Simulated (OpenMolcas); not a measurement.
SnNH2F: single-point calculation (part 1 of 3)

SnNH2F, computed with HF/def2-SVP, UHF (OpenMolcas 26.06).

A bond length was changed on purpose from its optimised value.

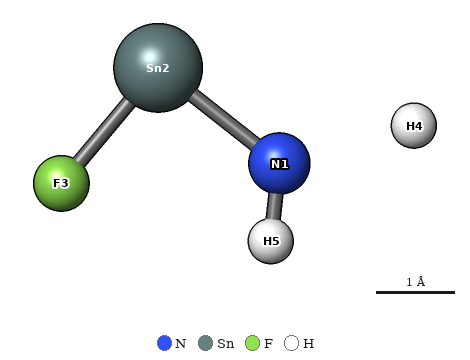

*The structure (ball-and-stick view, seen on its broad side; atoms are numbered from 1 in the order of the input). Sticks mark near contacts.*

Bond lengths as drawn: F–Sn 1.95 Å, H–N 1.01 Å and N–Sn 2.00 Å.

## Input file
```
&GATEWAY
BasLib=$CurrDir
BasisSet
N.def2-SVP....
N1 0.052220 -0.203541 -0.204660 angstrom
End of Basis
BasisSet
Sn.def2-SVP....
Sn2 0.694020 -0.752741 1.611840 angstrom
End of Basis
BasisSet
F.def2-SVP....
F3 1.322020 -2.474941 0.942940 angstrom
End of Basis
BasisSet
H.def2-SVP....
H4 -0.746800 1.369300 -0.629100 angstrom
H5 0.148920 -0.807941 -1.007960 angstrom
End of Basis
&SEWARD
&SCF
UHF
Scramble=0.25
PrOrbitals=1 2
```

Run as:
```bash
export MOLCAS_MEM=1860
pymolcas step1.input > step1.log
```

## Output
```
--- Start Module: gateway ---

                                              &GATEWAY

                       available to each process: 1.9 GB of memory, 1 thread

 Basis Set     1 Label: N.DEF2-SVP....
 Basis set is read from library:.
 basistype.tbl is not found

 Basis Set     2 Label: SN.DEF2-SVP....
 Basis set is read from library:.
 basistype.tbl is not found

 Basis Set     3 Label: F.DEF2-SVP....
 Basis set is read from library:.
 basistype.tbl is not found

 Basis Set     4 Label: H.DEF2-SVP....
 Basis set is read from library:.
 basistype.tbl is not found

++    Symmetry information:
      ---------------------

                    Character Table for C1

                             E
                    a        1  x, y, xy, Rz, z, xz, Ry, yz, Rx, I
--

++    Basis set information:
      ----------------------

      Basis set label: N.DEF2-SVP.........

      Electronic valence basis set:
      ------------------
      Associated Effective Charge   7.000000 au
      Associated Actual Charge      7.000000 au
      Nuclear Model: Point charge

      Shell  nPrim  nBasis  Cartesian Spherical Contaminant
         s       7       3        X
         p       4       2        X
         d       1       1                 X

      Basis set label: SN.DEF2-SVP....ECP.....

      Electronic valence basis set:
      ------------------
      Associated Effective Charge  22.000000 au
      Associated Actual Charge     50.000000 au
      Nuclear Model: Point charge

      Shell  nPrim  nBasis  Cartesian Spherical Contaminant
         s      10       4        X
         p       7       4        X
         d       6       2                 X

      Pseudo Potential specification:
      =======================================

      Number of Core Electrons:  28

      Potential  nTerms
           H       2
         s-H       4
         p-H       6
         d-H       6

      Effective Core Potential specification:
      =======================================

      Basis set label: F.DEF2-SVP.........

      Electronic valence basis set:
      ------------------
      Associated Effective Charge   9.000000 au
      Associated Actual Charge      9.000000 au
      Nuclear Model: Point charge

      Shell  nPrim  nBasis  Cartesian Spherical Contaminant
         s       7       3        X
         p       4       2        X
         d       1       1                 X

      Basis set label: H.DEF2-SVP.........

      Electronic valence basis set:
      ------------------
      Associated Effective Charge   1.000000 au
      Associated Actual Charge      1.000000 au
      Nuclear Model: Point charge

      Shell  nPrim  nBasis  Cartesian Spherical Contaminant
         s       4       2        X
         p       1       1        X
--

++    Molecular structure info:
      -------------------------

                    ************************************************
                    **** Cartesian Coordinates / bohr, angstrom ****
                    ************************************************

     Center  Label                x              y              z                     x              y              z
        1      N1               0.098681      -0.384637      -0.386751              0.052220      -0.203541      -0.204660
        2      SN2              1.311508      -1.422474       3.045936              0.694020      -0.752741       1.611840
        3      F3               2.498256      -4.676961       1.781898              1.322020      -2.474941       0.942940
        4      H4              -1.411247       2.587602      -1.188827             -0.746800       1.369300      -0.629100
        5      H5               0.281418      -1.526787      -1.904768              0.148920      -0.807941      -1.007960

                    ***************************************
                    *    InterNuclear Distances / bohr    *
                    ***************************************

               1 N1            2 SN2           3 F3            4 H4            5 H5
    1 N1       0.000000
    2 SN2      3.785683        0.000000
    3 F3       5.374481        3.687525        0.000000
    4 H4       3.428908        6.436406        8.768312        0.000000
    5 H5       1.908475        5.057810        5.331930        4.506205        0.000000

                    *******************************************
                    *    InterNuclear Distances / angstrom    *
                    *******************************************

               1 N1            2 SN2           3 F3            4 H4            5 H5
    1 N1       0.000000
    2 SN2      2.003297        0.000000
    3 F3       2.844053        1.951354        0.000000
    4 H4       1.814500        3.405999        4.639991        0.000000
    5 H5       1.009921        2.676478        2.821536        2.384581        0.000000
--

            Nuclear Potential Energy            122.50955190 au

--- Stop Module: gateway /rc=_RC_ALL_IS_WELL_ ---

--- Start Module: seward ---

                                              &SEWARD

                       available to each process: 1.9 GB of memory, 1 thread

               SEWARD will generate:
                  Multipole Moment integrals up to order  2
                  Kinetic Energy integrals
                  Nuclear Attraction integrals (point charge)
                  One-Electron Hamiltonian integrals modified with ECP contributions
                  Velocity integrals
                  Pseudo Potential integrals
                  Orbital angular momentum around (  1.3230  -1.7024   2.5209 )
                  Velocity quadrupole around (  1.3230  -1.7024   2.5209 )
                  Two-Electron Repulsion integrals

                   Integrals are discarded if absolute value <: 1.00E-14
                   Integral cutoff threshold is set to       <: 1.00E-16

            Nuclear Potential Energy            122.50955190 au

      Basis set specifications :
      Symmetry species         a
      Basis functions           64

--- Stop Module: seward /rc=_RC_ALL_IS_WELL_ ---
--- Module seward spent 1 second ---

--- Start Module: scf ---

                                                &SCF

                       available to each process: 1.9 GB of memory, 1 thread

++    Input section:
      --------------

      Header of the integral files:

      Cartesian coordinates in angstrom:
      -----------------------------------------------------
      No.  Label        X            Y            Z
      -----------------------------------------------------
       1   N1         0.05222000  -0.20354100  -0.20466000
       2   SN2        0.69402000  -0.75274100   1.61184000
       3   F3         1.32202000  -2.47494100   0.94294000
       4   H4        -0.74680000   1.36930000  -0.62910000
       5   H5         0.14892000  -0.80794100  -1.00796000
      -----------------------------------------------------
      Nuclear repulsion energy =  122.50955190
--

++    Orbital specifications:
      -----------------------

      Symmetry species               1
                                     a
      Frozen orbitals                0
      Occupied orbitals alpha       20
      Occupied orbitals beta        20
      Secondary orbitals alpha      44
      Secondary orbitals beta       44
      Deleted orbitals               0
      Total number of orbitals      64
      Number of basis functions     64
--

      Molecular charge                           0.000

++    Optimization specifications:
      ----------------------------

      SCF Algorithm: Conventional USCF
      D(i)-D(i-1) density differences are used
      Number of density matrices in core                 5
      Maximum number of NDDO SCF iterations            400
      Maximum number of HF SCF iterations              400
      Threshold for SCF energy change             1.00E-09
      Threshold for density matrix                1.00E-04
      Threshold for Fock matrix                   1.50E-04
      Threshold for linear dependence             1.00E-09
      Threshold at which DIIS is turned on        1.50E-01
      Maximum depth in the DIIS procedure                5
      Maximum depth in the BFGS Hessian update          30
      Threshold at which QNR/C2DIIS is turned on  7.50E-02
      Threshold for Norm(delta) (QNR/C2DIIS)      1.00E-03
      All orbitals punched on: UHFORB
--

      Input vectors read from INPORB
      Orbital file label: *Guess orbitals
      Start orbitals are scrambled in order to introduce symmetry breaking

++ Convergence information
                               UHF SCF        iterations: Energy and convergence statistics

Iter     Tot. SCF        One-elec.       Two-elec.     Energy      Max Dij or  Max Fij      DNorm      TNorm      AccCon     Time
         Energy          Energy          Energy        Change      Delta Norm                                                in Sec.
   1  -348.144859999  -808.755637820   338.101225917   0.00E+00    5.90E-01*   1.68E+01*    1.02E+01   1.36E+02   None         0.
   2  -357.733696752  -805.877702649   325.634453994  -9.59E+00*   6.50E-01*   4.73E-01*    1.92E+01   1.33E+02   EDIIS        0.
   3  -365.084525208  -849.625488800   362.031411688  -7.35E+00*   6.21E-01*   3.91E-01*    1.76E+01   1.40E+02   EDIIS        0.
   4  -362.581635244  -818.259088888   333.167901741   2.50E+00*   3.02E-01*   1.49E-01*    7.38E+00   1.33E+02   EDIIS        0.
   5  -368.053307349  -833.579337753   343.016478501  -5.47E+00*   3.25E-01*   8.73E-02*    3.49E+00   1.37E+02   EDIIS        0.
   6  -368.131252815  -837.347721590   346.706916871  -7.79E-02*   1.61E-01*   6.36E-02*    1.20E+00   1.37E+02   EDIIS        0.
   7  -368.149197279  -835.263512671   344.604763489  -1.79E-02*   7.08E-02*   4.32E-02*    4.70E-01   1.37E+02   EDIIS        0.
   8  -368.157956600  -836.551994615   345.884486111  -8.76E-03*   8.74E-02*   2.05E-02*    3.04E-01   1.37E+02   c2DIIS       0.
   9  -368.163974878  -835.993396414   345.319869633  -6.02E-03*   8.42E-02*   6.15E-03*    1.39E-01   1.37E+02   c2DIIS       0.
  10  -368.165237789  -835.987275695   345.312486003  -1.26E-03*   8.23E-02*   4.71E-03*    1.30E-01   1.37E+02   c2DIIS       0.
  11  -368.166193955  -835.981107692   345.305361834  -9.56E-04*   8.09E-02*   3.77E-03*    1.24E-01   1.37E+02   c2DIIS       0.
  12  -368.166956084  -835.975758755   345.299250768  -7.62E-04*   4.27E-02*   1.51E-01*    1.20E-01   1.37E+02   c2DIIS       0.
  13  -368.176648037  -835.800053187   345.113853246  -9.69E-03*   7.94E-02*   1.05E-02*    1.83E-01   1.37E+02   QNRc2DIIS    0.
  14  -368.178489001  -835.829451146   345.141410241  -1.84E-03*   1.28E-01*   6.24E-03*    7.95E-02   1.37E+02   QNRc2DIIS    0.
  15  -368.179706896  -835.856602567   345.167343767  -1.22E-03*   1.01E-02*   1.72E-03*    1.27E-01   1.37E+02   QNRc2DIIS    0.
  16  -368.179733579  -835.862198897   345.172913415  -2.67E-05*   1.41E-02*   4.58E-04*    1.11E-02   1.37E+02   QNRc2DIIS    0.
  17  -368.179741360  -835.866289450   345.176996186  -7.78E-06*   1.71E-03*   1.69E-04*    1.50E-02   1.37E+02   QNRc2DIIS    0.
  18  -368.179742187  -835.864531330   345.175237240  -8.27E-07*   5.32E-03*   1.22E-04     1.87E-03   1.37E+02   QNRc2DIIS    0.
  19  -368.179743009  -835.865805080   345.176510168  -8.22E-07*   1.57E-03*   1.37E-04     5.93E-03   1.37E+02   QNRc2DIIS    0.
  20  -368.179743278  -835.862474048   345.173178867  -2.69E-07*   6.52E-04    6.74E-05     1.80E-03   1.37E+02   QNRc2DIIS    0.
  21  -368.179743350  -835.862829443   345.173534190  -7.22E-08*   2.32E-03*   4.93E-05     7.36E-04   1.37E+02   QNRc2DIIS    0.
  22  -368.179743446  -835.864061767   345.174766417  -9.61E-08*   3.81E-04    3.16E-05     2.81E-03   1.37E+02   QNRc2DIIS    0.
  23  -368.179743480  -835.863941582   345.174646200  -3.36E-08*   1.66E-03*   2.74E-05     4.76E-04   1.37E+02   QNRc2DIIS    0.
  24  -368.179743547  -835.863631065   345.174335615  -6.75E-08*   7.82E-04    2.43E-05     1.96E-03   1.37E+02   QNRc2DIIS    0.
  25  -368.179743566  -835.863629190   345.174333721  -1.90E-08*   1.48E-03*   2.05E-05     8.80E-04   1.37E+02   QNRc2DIIS    0.
  26  -368.179743600  -835.863637729   345.174342226  -3.37E-08*   2.69E-04    9.08E-06     1.58E-03   1.37E+02   QNRc2DIIS    0.
  27  -368.179743603  -835.863745777   345.174450271  -3.57E-09*   4.06E-04    7.87E-06     2.79E-04   1.37E+02   QNRc2DIIS    0.
  28  -368.179743608  -835.863761236   345.174465725  -4.39E-09*   1.91E-04    6.30E-06     4.60E-04   1.37E+02   QNRc2DIIS    0.
  29  -368.179743609  -835.863763534   345.174468021  -1.37E-09*   3.11E-05    4.72E-06     2.17E-04   1.37E+02   QNRc2DIIS    0.
  30  -368.179743609  -835.863771971   345.174476458  -3.09E-10    1.76E-04    3.93E-06     3.87E-05   1.37E+02   QNRc2DIIS    0.

       Convergence after  30 Iterations
--

 *****************************************************************************************************************************
 *                                             SCF/KS-DFT Program, Final results                                             *
 *                                                       Final Results                                                       *
 *****************************************************************************************************************************

::    Total SCF energy                               -368.1797436093
      One-electron energy                            -835.8637719709
      Two-electron energy                             345.1744764583
      Nuclear repulsion energy                        122.5095519033
      Kinetic energy (interpolated)                   237.2008556933
      Virial theorem                                    1.5521855625
      Total spin, S(S+1)                                0.6665508899
      Total spin, S                                     0.4573666434
      Max non-diagonal density matrix element           0.0000882702
      Max non-diagonal Fock matrix element              0.0000150599

      All orbitals with orbital energies smaller than  E(LUMO)+0.5 are printed

++    Molecular orbitals:
      -------------------

      Title: UHF orbitals (alpha)

      Molecular orbitals for symmetry species 1: a

      Basis set list:
        1 N1     1s                 14 N1     3d2+               27 SN2    2pz                40 SN2    3d2+               53 F3     3d1+
        2 N1     1s                 15 SN2    1s                 28 SN2    2pz                41 F3     1s                 54 F3     3d2+
        3 N1     1s                 16 SN2    1s                 29 SN2    2pz                42 F3     1s                 55 H4     1s
        4 N1     2px                17 SN2    1s                 30 SN2    2pz                43 F3     1s                 56 H4     1s
        5 N1     2px                18 SN2    1s                 31 SN2    3d2-               44 F3     2px                57 H4     2px
        6 N1     2py                19 SN2    2px                32 SN2    3d2-               45 F3     2px                58 H4     2py
        7 N1     2py                20 SN2    2px                33 SN2    3d1-               46 F3     2py                59 H4     2pz
        8 N1     2pz                21 SN2    2px                34 SN2    3d1-               47 F3     2py                60 H5     1s
        9 N1     2pz                22 SN2    2px                35 SN2    3d0                48 F3     2pz                61 H5     1s
       10 N1     3d2-               23 SN2    2py                36 SN2    3d0                49 F3     2pz                62 H5     2px
       11 N1     3d1-               24 SN2    2py                37 SN2    3d1+               50 F3     3d2-               63 H5     2py
       12 N1     3d0                25 SN2    2py                38 SN2    3d1+               51 F3     3d1-               64 H5     2pz
       13 N1     3d1+               26 SN2    2py                39 SN2    3d2+               52 F3     3d0

  Index Energy  Occupation Coefficients ...

    1  -26.2033    1.0000         41 F3     1s     ( 0.990),

    2  -15.5876    1.0000          1 N1     1s     ( 0.990),

    3   -5.8853    1.0000         16 SN2    1s     ( 0.805),

    4   -4.0763    1.0000         19 SN2    2px    ( 0.448),    20 SN2    2px    ( 0.530),

    5   -4.0724    1.0000         20 SN2    2px    (-0.263),    23 SN2    2py    ( 0.427),    24 SN2    2py    ( 0.505),

    6   -4.0696    1.0000         27 SN2    2pz    ( 0.472),    28 SN2    2pz    ( 0.557),

    7   -1.4725    1.0000         41 F3     1s     (-0.286),    42 F3     1s     (-0.560),    43 F3     1s     (-0.436),

    8   -1.3480    1.0000         31 SN2    3d2-   ( 0.422),    35 SN2    3d0    (-0.622),    37 SN2    3d1+   (-0.472),

    9   -1.3418    1.0000         31 SN2    3d2-   ( 0.588),    39 SN2    3d2+   (-0.727),

   10   -1.3379    1.0000         37 SN2    3d1+   (-0.821),

   11   -1.3338    1.0000         31 SN2    3d2-   (-0.378),    33 SN2    3d1-   (-0.591),    35 SN2    3d0    (-0.644),

   12   -1.3264    1.0000         31 SN2    3d2-   (-0.432),    33 SN2    3d1-   ( 0.583),    39 SN2    3d2+   (-0.542),

   13   -1.0915    1.0000          2 N1     1s     (-0.555),     3 N1     1s     (-0.333),

   14   -0.6669    1.0000          8 N1     2pz    (-0.294),    17 SN2    1s     ( 0.498),    46 F3     2py    (-0.326),

   15   -0.5991    1.0000          3 N1     1s     ( 0.178),     6 N1     2py    (-0.303),     7 N1     2py    ( 0.199),     8 N1     2pz    (-0.258),
                                  46 F3     2py    ( 0.311),    47 F3     2py    (-0.227),    60 H5     1s     (-0.268),

   16   -0.5813    1.0000         48 F3     2pz    (-0.598),    49 F3     2pz    ( 0.445),

   17   -0.5721    1.0000         44 F3     2px    (-0.567),    45 F3     2px    ( 0.429),

   18   -0.5148    1.0000          4 N1     2px    (-0.216),     6 N1     2py    ( 0.388),     7 N1     2py    (-0.304),    46 F3     2py    ( 0.302),
                                  47 F3     2py    (-0.238),

   19   -0.4331    1.0000          4 N1     2px    (-0.513),     5 N1     2px    ( 0.441),

   20   -0.3778    1.0000         17 SN2    1s     ( 0.546),    18 SN2    1s     ( 0.429),    29 SN2    2pz    ( 0.310),

   21    0.0292    0.0000         22 SN2    2px    ( 0.684),

   22    0.0881    0.0000          3 N1     1s     (-0.694),    26 SN2    2py    ( 0.520),    30 SN2    2pz    (-0.398),    56 H4     1s     ( 0.570),

   23    0.1084    0.0000         26 SN2    2py    (-0.735),    56 H4     1s     ( 0.609),

   24    0.1655    0.0000          3 N1     1s     ( 0.644),    30 SN2    2pz    ( 1.138),

   25    0.2442    0.0000         61 H5     1s     ( 1.829),

   26    0.2857    0.0000         17 SN2    1s     ( 2.093),    18 SN2    1s     (-2.313),

   27    0.3624    0.0000         21 SN2    2px    (-1.290),    22 SN2    2px    ( 1.067),

   28    0.4277    0.0000         21 SN2    2px    ( 0.621),    22 SN2    2px    (-0.567),    25 SN2    2py    (-1.068),    26 SN2    2py    ( 0.974),
                                  29 SN2    2pz    ( 0.647),    30 SN2    2pz    (-0.594),
```

Cost: the OpenMolcas run behind this (5 atoms in its input) took 5.1 s of wall time on one thread of Arm Neoverse V1. The host was shared, so the time is rough.
